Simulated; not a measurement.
Geometry relaxation, with input and output: Ag₁₂N (part 2 of 3)

Ag₁₂N (slab, 13 atoms in the cell); DFT PBEsol, scalar-relativistic, plane waves, PAW, no spin polarisation; cutoff 420 eV, 3×3×1 k-mesh, Gaussian smearing of 0.1 eV. The input holds or restrains some coordinates. It belongs to a series of runs on one base structure; here: end point A relaxed.

Geometry of the input (Å; fractional positions):
```
5.7841  0.0000  0.0000
2.8921  5.0092  0.0000
0.0000  0.0000  15.7227
Ag 0.1667  0.1667  0.0636
Ag 0.6667  0.1667  0.0636
Ag 0.1667  0.6667  0.0636
Ag 0.6667  0.6667  0.0636
Ag -0.1667  0.3333  0.2138
Ag 0.3333  0.3333  0.2138
Ag -0.1667  0.8333  0.2138
Ag 0.3333  0.8333  0.2138
Ag 0.0000  0.0000  0.3640
Ag 0.5000  0.0000  0.3640
Ag 0.0000  0.5000  0.3640
Ag 0.5000  0.5000  0.3640
N  0.0286  -0.0048  0.5045
```

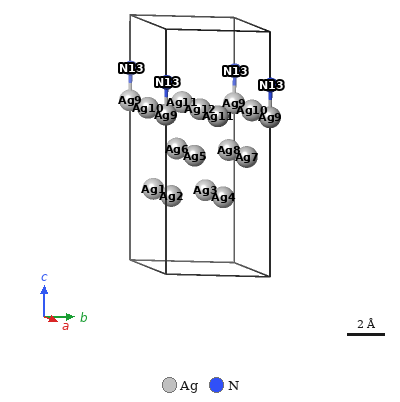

Fig. 1: The geometry at step 3 of the log (ball-and-stick view of the cell of the calculation, with the vacuum cut short, seen slightly off an axis; atoms are numbered from 1 in the order of the input).

```
NSCF: frozen V_eff on 5 k-points
the band table was solved once a step of the walk had ended and its energy, with any forces and stress, was formed, with the checks that follow a solve (3579 applications of the Hamiltonian). They found nothing against the state; the energy, forces and stress were not computed again (output.eigenvalues in the input reference)
WARN: The output density's exchange-correlation potential varies sharply where the density is thin. Do not read a vacuum level from v_tot or v_xc, or from such a field of the output density. On a cell that repeats whose density bears no net charge and no dipole along the vacuum's axis use v_es (v_loc + v_h of the components); under efield.dipole_correction with no amplitude use v_es + v_field, which holds any external_charges[].barrier, or the levels of the report's work_function block, which leave it out; under a non-zero efield.amplitude the vacuum is tilted and has no level; on a cell that repeats and bears such a dipole with no correction it is tilted too, and efield.dipole_correction with no amplitude gives each side of its ramp a level where efield: is served; in a cell that repeats whose density bears a net charge (total_charge, or a fill off its count) it is curved and has none; of a slab under crystal.periodic whose density bears no net charge use v_es, which has a level on each side, short of where the two are joined; of another it falls or rises all the way out and has none; of a slab beside external_charges read slab_vacuum_level instead, which it has where they leave it neutral. The grid or the basis barely resolves most such structure, and the values can differ between equally converged runs; as a rule a tighter scf.convergence.dr2_threshold does not remove it. Where the density itself ripples (under the LDA too) a higher basis.ecutwfc lessens it. The files hold the spikes' plane waves up to the density's cutoff. Files: v_tot_of_output_density and the like, and their columns of v_z.tsv (output.write_potential); v_xc_of_output_density and the like, and their columns of v_comp_z.tsv (output.write_potential_components). Measured: with its Gaussian average of σ = 0.25 Å subtracted twice, the exchange-correlation potential is over 0.1 eV at 6178 of the grid points where the equally averaged density (valence and model cores) is under 1e-3 e/Å³, and 1.26 eV at the most among them, at an averaged density of 2.3e-6 e/Å³. The input density's (outcome.potential() and, of a run that writes arrays, v_tot and v_xc) is over 0.1 eV, so measured, at 5572 points of its own thin density, 1.28 eV at the most. See output.write_potential in the manual, Limitations
[...]
SCF converged after 8 iterations
Free energy (F): -90638.591876 eV
Harris-Foulkes:  -90638.591876 eV  (|F-HF|=1.26e-8)
Internal energy: -90638.548588 eV  (E = F + TS)
E sigma→0 (E₀):  -90638.570232 eV
Entropy (-TS):   -0.043288 eV (-3.330 meV/atom)
Fermi energy:    5.269683 eV
--- Per-component energies (eV) ---
  E_band       = -5575.038090
  E_kinetic    = 6448.759732
  E_local      = -169281.189551  (includes V_loc(G=0)·N_el)
  E_nonlocal   = 1039.077243
  E_hartree    = 82025.545433
  E_xc         = -2256.077255
  E_vxc        = -2877.965958  (∫ρ·V_xc dr)
  E_paw        = -46137.362092  (= ΣΔE_a)
  E_vpaw       = -4954.819448  (= ΣTr[D̂ρ^β])
  E_aug_tail   = 0.003674  (compensation charges beyond the density's cutoff)
  E_ewald      = 37518.793260
  E_core_change = 3.900967  (= ΣΔE_core)
  E_smearing   = -0.043288  (= −TS)
  E_closure    = -0.000000  (closes the sum)
  Σ components = -90638.591876   (vs F -90638.591876, Δ=0.00e0)
--- Forces (eV/Å), atoms counted from 1 ---
  atom   1  Ag    -0.00121371     0.04213010     0.01909630
  atom   2  Ag    -0.00088187     0.00109821    -0.05201375
  atom   3  Ag    -0.03535165    -0.01986216     0.02176523
  atom   4  Ag     0.03447544    -0.02005358     0.02121559
  atom   5  Ag    -0.00062322     0.00196653    -0.00838581
  atom   6  Ag     0.00222660     0.00782868    -0.00816626
  atom   7  Ag     0.00226554    -0.00314756    -0.00845967
  atom   8  Ag    -0.00280812    -0.00661760    -0.00935366
  atom   9  Ag    -0.00135539     0.00056552     0.00530513
  atom  10  Ag     0.00028968    -0.00034011     0.01033632
  atom  11  Ag     0.00136479    -0.00381572     0.00507594
  atom  12  Ag    -0.00226285    -0.00821990     0.00621323
  atom  13  N      0.00390243     0.00844856    -0.00260048
  max |Σ_I F_I| component: 2.81e-5 eV/Å
--- Band table (eV; the first three rows and the last of 5) ---
  k-point 0: bands = ["-86.7472", "-86.7371", "-86.7343", "-86.7264", "-86.7065", "-86.6995", "-86.6991", "-86.6172", "-86.5850", "-86.5775", "-86.5770", "-86.3548", "-50.4052", "-50.3210", "-50.3184", "-50.2929", "-50.2927", "-50.2745", "-50.2693", "-50.2322", "-50.2320", "-50.2313", "-50.2059", "-50.2048", "-50.1910", "-50.1892", "-50.1892", "-50.1724", "-50.1697", "-50.1695", "-50.1606", "-50.1572", "-50.1532", "-50.1525", "-50.1460", "-50.1450", "-50.0886", "-50.0886", "-50.0791", "-50.0709", "-50.0534", "-50.0531", "-50.0527", "-50.0449", "-50.0444", "-49.8704", "-49.8703", "-49.8558", "-8.6784", "-2.1273", "-1.1507", "-1.1140", "-1.1104", "-1.0944", "-1.0943", "-1.0894", "-1.0254", "-0.9757", "-0.9106", "-0.9103", "-0.8227", "-0.7070", "-0.7061", "-0.6710", "-0.1758", "-0.1725", "0.1601", "0.2184", "0.2200", "0.3061", "0.3076", "0.3576", "0.4370", "0.4374", "0.4634", "0.5491", "0.5504", "0.5886", "0.6314", "0.6324", "0.9933", "0.9970", "1.1737", "1.1921", "1.1940", "1.2344", "1.3852", "1.4263", "1.4288", "1.6427", "1.6432", "1.7233", "1.7249", "1.8462", "1.9629", "1.9634", "2.0647", "2.0951", "2.0958", "2.1537", "2.1560", "2.1886", "2.2321", "2.2325", "2.2543", "2.3227", "2.3422", "2.3428", "2.4006", "2.4144", "2.4148", "4.0161", "4.3062", "4.4368", "4.4436", "5.5713", "5.5718", "5.6231", "6.2444", "6.4884", "6.4911", "6.5066", "6.7626", "6.7684", "9.0061", "9.2688", "9.5044", "9.5066", "9.7433", "10.2049", "10.7385", "10.7410", "11.0492", "11.8669", "12.3198", "12.3291", "12.4903", "13.4472", "13.4528", "13.9475"]
  k-point 1: bands = ["-86.7454", "-86.7389", "-86.7343", "-86.7257", "-86.7056", "-86.7007", "-86.6995", "-86.6168", "-86.5836", "-86.5794", "-86.5770", "-86.3548", "-50.3870", "-50.3314", "-50.3133", "-50.2790", "-50.2692", "-50.2628", "-50.2535", "-50.2339", "-50.2316", "-50.2306", "-50.2104", "-50.2048", "-50.1996", "-50.1981", "-50.1843", "-50.1835", "-50.1664", "-50.1657", "-50.1604", "-50.1572", "-50.1569", "-50.1494", "-50.1457", "-50.1415", "-50.1040", "-50.0915", "-50.0799", "-50.0770", "-50.0732", "-50.0582", "-50.0515", "-50.0489", "-50.0458", "-49.8762", "-49.8720", "-49.8556", "-8.6429", "-1.5081", "-1.1113", "-0.8814", "-0.7923", "-0.7487", "-0.7375", "-0.7029", "-0.6846", "-0.6328", "-0.6192", "-0.6129", "-0.5421", "-0.4162", "-0.3261", "-0.2666", "-0.1480", "-0.1030", "0.0591", "0.1745", "0.2019", "0.2602", "0.3417", "0.4257", "0.4377", "0.4533", "0.5234", "0.5767", "0.6468", "0.7038", "0.7173", "0.7228", "0.7549", "0.8038", "0.8544", "0.8775", "1.0330", "1.0687", "1.2186", "1.2806", "1.3228", "1.3435", "1.3682", "1.3706", "1.4100", "1.4627", "1.5438", "1.5974", "1.6071", "1.7031", "1.7378", "1.7482", "1.8443", "1.8527", "1.9138", "1.9434", "2.0846", "2.1182", "2.1321", "2.2083", "2.2128", "2.3006", "2.3171", "2.5927", "3.4631", "4.2175", "4.3417", "4.8289", "5.2599", "5.4060", "5.6125", "6.7276", "6.8603", "7.5245", "7.7981", "8.7651", "9.4621", "9.9715", "10.2120", "10.3173", "10.7107", "11.3627", "11.6672", "11.7756", "12.0150", "12.1785", "12.4390", "12.7325", "12.7821", "13.3993", "13.4602", "13.7059"]
  k-point 2: bands = ["-86.7457", "-86.7378", "-86.7351", "-86.7257", "-86.7055", "-86.7012", "-86.6992", "-86.6168", "-86.5837", "-86.5788", "-86.5774", "-86.3548", "-50.3877", "-50.3291", "-50.3149", "-50.2793", "-50.2690", "-50.2628", "-50.2535", "-50.2339", "-50.2310", "-50.2307", "-50.2104", "-50.2045", "-50.2005", "-50.1972", "-50.1846", "-50.1838", "-50.1671", "-50.1652", "-50.1602", "-50.1572", "-50.1560", "-50.1495", "-50.1467", "-50.1415", "-50.1039", "-50.0918", "-50.0798", "-50.0770", "-50.0729", "-50.0584", "-50.0516", "-50.0483", "-50.0463", "-49.8761", "-49.8720", "-49.8556", "-8.6430", "-1.5079", "-1.1110", "-0.8826", "-0.7929", "-0.7476", "-0.7375", "-0.7028", "-0.6856", "-0.6328", "-0.6200", "-0.6121", "-0.5429", "-0.4161", "-0.3265", "-0.2670", "-0.1479", "-0.1031", "0.0602", "0.1746", "0.2009", "0.2604", "0.3416", "0.4266", "0.4378", "0.4556", "0.5238", "0.5757", "0.6479", "0.7043", "0.7188", "0.7212", "0.7542", "0.8034", "0.8546", "0.8775", "1.0344", "1.0690", "1.2191", "1.2797", "1.3238", "1.3431", "1.3684", "1.3713", "1.4099", "1.4623", "1.5422", "1.5966", "1.6074", "1.7034", "1.7373", "1.7485", "1.8443", "1.8534", "1.9131", "1.9428", "2.0848", "2.1191", "2.1333", "2.2078", "2.2136", "2.3000", "2.3159", "2.5915", "3.4637", "4.2163", "4.3417", "4.8291", "5.2593", "5.4057", "5.6128", "6.7277", "6.8607", "7.5241", "7.7982", "8.7632", "9.4599", "9.9732", "10.2134", "10.3172", "10.7102", "11.3632", "11.6686", "11.7755", "12.0142", "12.1777", "12.4396", "12.7359", "12.7809", "13.3995", "13.4588", "13.7054"]
  k-point 4: bands = ["-86.7446", "-86.7388", "-86.7351", "-86.7254", "-86.7038", "-86.7033", "-86.6991", "-86.6166", "-86.5818", "-86.5812", "-86.5771", "-86.3548", "-50.3732", "-50.3412", "-50.3116", "-50.2591", "-50.2571", "-50.2567", "-50.2385", "-50.2363", "-50.2352", "-50.2274", "-50.2245", "-50.2227", "-50.2018", "-50.1907", "-50.1877", "-50.1806", "-50.1717", "-50.1704", "-50.1648", "-50.1536", "-50.1518", "-50.1470", "-50.1410", "-50.1228", "-50.1203", "-50.1083", "-50.0779", "-50.0752", "-50.0743", "-50.0732", "-50.0506", "-50.0495", "-50.0468", "-49.8761", "-49.8758", "-49.8556", "-8.6251", "-1.1559", "-0.7017", "-0.6820", "-0.6059", "-0.4915", "-0.4317", "-0.3889", "-0.3604", "-0.3559", "-0.3258", "-0.3236", "-0.2872", "-0.2747", "-0.2455", "-0.2290", "-0.1323", "-0.0058", "0.0628", "0.0956", "0.1690", "0.2495", "0.2745", "0.3713", "0.3828", "0.3921", "0.4407", "0.4793", "0.4883", "0.4959", "0.4978", "0.5517", "0.5894", "0.7702", "0.7753", "0.8001", "0.8428", "0.8539", "0.8714", "0.8789", "0.9851", "1.0683", "1.2968", "1.3501", "1.3502", "1.4250", "1.4325", "1.4368", "1.4833", "1.5844", "1.7151", "1.7407", "1.8184", "1.8344", "1.9481", "1.9512", "1.9574", "2.0391", "2.0712", "2.0724", "2.1479", "2.1550", "2.2724", "2.3287", "3.1717", "3.2066", "3.7076", "4.4546", "5.0609", "5.6959", "6.7017", "6.7093", "7.6086", "8.7481", "8.7673", "8.9857", "9.1623", "9.3879", "9.5628", "11.0812", "11.1484", "11.1609", "11.4304", "11.4454", "11.7271", "12.5798", "13.0056", "13.0662", "13.1354", "13.2439", "13.4064", "13.6037"]
--- Relaxed structure (15 steps of the walk, 15 accepted, 0 SCFs on fresh bases) ---
  F+E_penalty+E_count = -90638.59187626 eV   max|allowed force component| = 1.034e-2 eV/Å
  atoms:
    - { symbol: Ag, position: [0.1666667, 0.16666670000000003, 0.0636022] }
    - { symbol: Ag, position: [0.6666667, 0.16666670000000003, 0.0636022] }
    - { symbol: Ag, position: [0.1666666999999999, 0.6666667, 0.0636022] }
    - { symbol: Ag, position: [0.6666667, 0.6666667, 0.0636022] }
    - { symbol: Ag, position: [-0.16688093118328468, 0.3335902085665592, 0.21144410305810402] }
    - { symbol: Ag, position: [0.33294663730143115, 0.33338384778516944, 0.21144893510305024] }
    - { symbol: Ag, position: [-0.1670436108607087, 0.8336313007375281, 0.21147040530105096] }
    - { symbol: Ag, position: [0.33295613949371267, 0.83376427388084, 0.21028816014050927] }
    - { symbol: Ag, position: [-0.013543231898762357, 0.007028024257510062, 0.35895407467237345] }
    - { symbol: Ag, position: [0.505668038927144, 0.006954737779111131, 0.35893685489391247] }
    - { symbol: Ag, position: [-0.0007083096296422731, 0.5007429887303788, 0.35545900032351657] }
    - { symbol: Ag, position: [0.5059819425770296, 0.48746679375872276, 0.3587695950017328] }
    - { symbol: N, position: [0.33284056076768126, -0.16677834083630608, 0.42728557991539556] }
```

Trajectory as extended XYZ (Å, eV, eV/Å), 15 frames, from step=1 to step=15:
```
13
Lattice="5.7841 0.0000 0.0000 2.8921 5.0092 0.0000 0.0000 0.0000 15.7227" Properties=species:S:1:pos:R:3:forces:R:3 step=1 energy=-90635.99271
Ag    1.4460    0.8349    1.0000   -0.0539  -0.0341   0.1137
Ag    4.3381    0.8349    1.0000    0.0547  -0.0300   0.1093
Ag    2.8921    3.3395    1.0000    0.0039   0.0634   0.1123
Ag    5.7841    3.3395    1.0000   -0.0037   0.0006   0.1394
Ag    0.0000    1.6697    3.3614   -0.0076  -0.0121   0.1412
Ag    2.8921    1.6697    3.3614    0.0037  -0.0002   0.1696
Ag    1.4460    4.1743    3.3614    0.0122   0.0126   0.1558
Ag    4.3381    4.1743    3.3614   -0.0055   0.0000   0.1168
Ag    0.0000    0.0000    5.7227    0.0913  -0.0151   1.8205
Ag    2.8921    0.0000    5.7227   -0.0275  -0.0018  -0.0581
Ag    1.4460    2.5046    5.7227   -0.0013  -0.0109  -0.0646
Ag    4.3381    2.5046    5.7227   -0.0045   0.0171  -0.0661
N     0.1517   -0.0238    7.9327   -0.0619   0.0105  -2.6896
13
Lattice="5.7841 0.0000 0.0000 2.8921 5.0092 0.0000 0.0000 0.0000 15.7227" Properties=species:S:1:pos:R:3:forces:R:3 step=2 energy=-90636.48176
Ag    1.4460    0.8349    1.0000   -0.0596  -0.0352   0.1303
Ag    4.3381    0.8349    1.0000    0.0574  -0.0324   0.1315
Ag    2.8921    3.3395    1.0000    0.0014   0.0679   0.1313
Ag    5.7841    3.3395    1.0000    0.0015  -0.0004   0.1636
Ag   -0.0008    1.6679    3.3787   -0.0061  -0.0004   0.0551
Ag    2.8922    1.6697    3.3805    0.0053  -0.0009   0.0551
Ag    1.4476    4.1759    3.3805   -0.0008   0.0047   0.0650
Ag    4.3369    4.1747    3.3759    0.0007  -0.0023   0.0410
Ag   -0.0022    0.0003    5.7399    0.0206  -0.0045   1.0201
Ag    2.8883   -0.0002    5.7189   -0.0198  -0.0092  -0.0148
Ag    1.4452    2.5035    5.7181   -0.0126  -0.0012  -0.0205
Ag    4.3371    2.5067    5.7177    0.0007   0.0141  -0.0223
N     0.1597   -0.0249    7.7383    0.0116  -0.0003  -1.7350
13
Lattice="5.7841 0.0000 0.0000 2.8921 5.0092 0.0000 0.0000 0.0000 15.7227" Properties=species:S:1:pos:R:3:forces:R:3 step=3 energy=-90636.59596
Ag    1.4460    0.8349    1.0000   -0.0646  -0.0348   0.1195
Ag    4.3381    0.8349    1.0000    0.0562  -0.0323   0.1264
Ag    2.8921    3.3395    1.0000   -0.0019   0.0695   0.1243
Ag    5.7841    3.3395    1.0000    0.0085  -0.0019   0.1452
Ag   -0.0025    1.6691    3.3817   -0.0050   0.0064   0.0035
Ag    2.8927    1.6696    3.3833    0.0058  -0.0001   0.0205
Ag    1.4454    4.1761    3.3853   -0.0104  -0.0017   0.0069
Ag    4.3368    4.1743    3.3770   -0.0007  -0.0014   0.0027
Ag   -0.0117    0.0015    5.7315   -0.2659   0.0370  -1.5093
Ag    2.8819   -0.0019    5.7173   -0.0231  -0.0010  -0.0243
Ag    1.4403    2.5035    5.7151   -0.0120  -0.0030  -0.0337
Ag    4.3351    2.5099    5.7143   -0.0109   0.0090  -0.0315
N     0.1867   -0.0286    7.5456    0.3245  -0.0457   1.0512
13
Lattice="5.7841 0.0000 0.0000 2.8921 5.0092 0.0000 0.0000 0.0000 15.7227" Properties=species:S:1:pos:R:3:forces:R:3 step=4 energy=-90636.74181
Ag    1.4460    0.8349    1.0000   -0.0548  -0.0220   0.0732
Ag    4.3381    0.8349    1.0000    0.0316  -0.0199   0.0806
Ag    2.8921    3.3395    1.0000   -0.0080   0.0478   0.0835
Ag    5.7841    3.3395    1.0000    0.0100  -0.0029   0.0731
Ag   -0.0110    1.6777    3.3533   -0.0219   0.0704  -0.1148
Ag    2.8861    1.6705    3.3736    0.0119   0.0034  -0.0188
Ag    1.4289    4.1729    3.3567   -0.0710  -0.0226  -0.1064
Ag    4.3328    4.1730    3.3499    0.0476  -0.0381  -0.1173
Ag   -0.0420    0.0056    5.5675   -0.2703   0.0217   0.0576
Ag    2.8605   -0.0010    5.6873   -0.0991  -0.0058   0.1016
Ag    1.4226    2.5041    5.6829   -0.0188  -0.0283   0.0376
Ag    4.3187    2.5156    5.6828   -0.0258   0.0484   0.0557
N     0.3381   -0.0496    7.4244    0.4691  -0.0523  -0.2026
13
Lattice="5.7841 0.0000 0.0000 2.8921 5.0092 0.0000 0.0000 0.0000 15.7227" Properties=species:S:1:pos:R:3:forces:R:3 step=5 energy=-90636.91235
Ag    1.4460    0.8349    1.0000   -0.0423  -0.0036   0.0732
Ag    4.3381    0.8349    1.0000   -0.0029  -0.0039   0.0653
Ag    2.8921    3.3395    1.0000   -0.0152   0.0175   0.0894
Ag    5.7841    3.3395    1.0000    0.0179  -0.0037   0.0312
Ag   -0.0205    1.6861    3.3376   -0.0243   0.0537  -0.0883
Ag    2.8821    1.6711    3.3735    0.0119   0.0074  -0.0030
Ag    1.4111    4.1701    3.3413   -0.0788  -0.0129  -0.0826
Ag    4.3280    4.1719    3.3363    0.0104  -0.0239  -0.0849
Ag   -0.0958    0.0112    5.5290   -0.3516   0.0099   0.3384
Ag    2.8274   -0.0009    5.6973   -0.2170  -0.0109   0.2025
Ag    1.4048    2.4996    5.6810   -0.0435  -0.0538   0.0274
Ag    4.3006    2.5272    5.6851   -0.0575   0.0881   0.0720
N     0.5158   -0.0703    7.3466    0.7930  -0.0638  -0.6406
```

Cost: the PBEsol relaxation behind this (13 atoms in its input) took 98 s of wall time on 4 threads of Intel Xeon Platinum 8488C (Sapphire Rapids), with a peak memory of 1.7 GiB. Command: `dft run input.yaml --threads 4 --pin off --max-ram 10240MiB --backend cpu --events-out ev --progress --plain --runs-dir out`. The host was shared, and the program was a development build.
